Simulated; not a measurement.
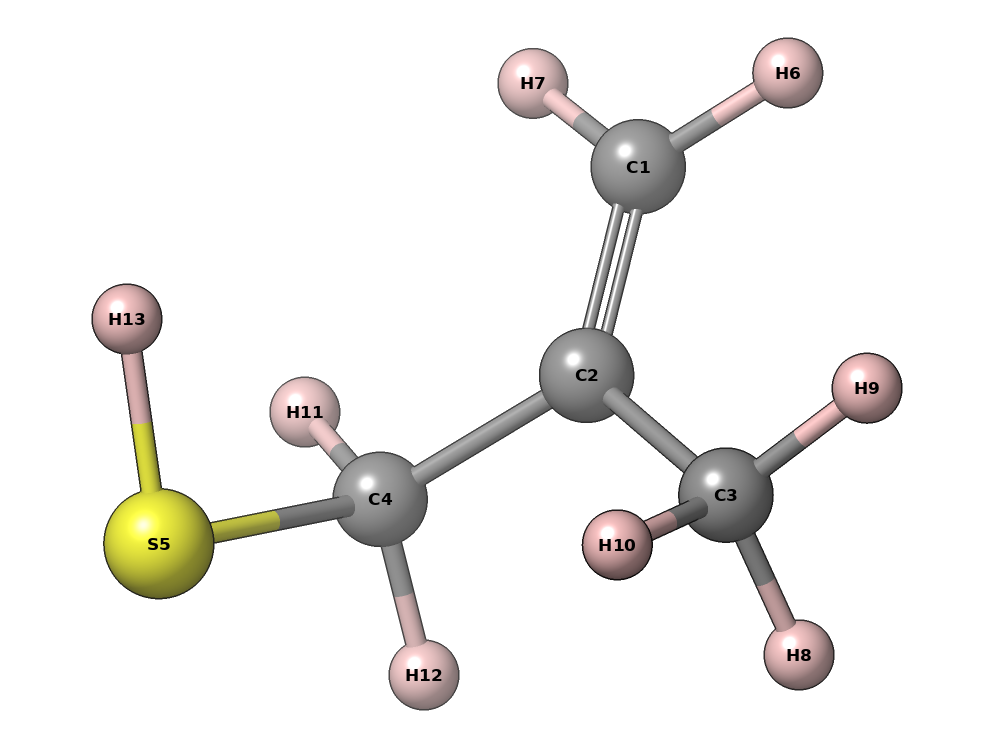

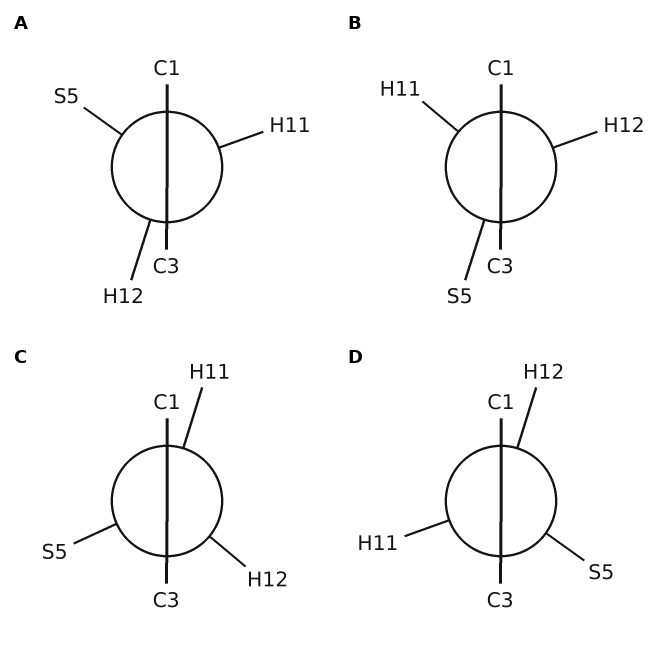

Distant atoms are faded towards the background colour. Bonds that would overlap in a projection are set slightly apart. The geometry was computed by an optimisation with PBE-D4/def2-SVP. No frequency run is at hand to confirm it as a minimum.

> Which Newman projection shows the view along C2–C4, with C2 in front?

C. The torsion angle C3–C2–C4–S5 is 65°, synclinal (gauche).

Cost: the calculation behind this (13 atoms in its input) took 9 s on 4 threads of Arm Neoverse V2. The host was shared, so the time is rough. The program was a development build.
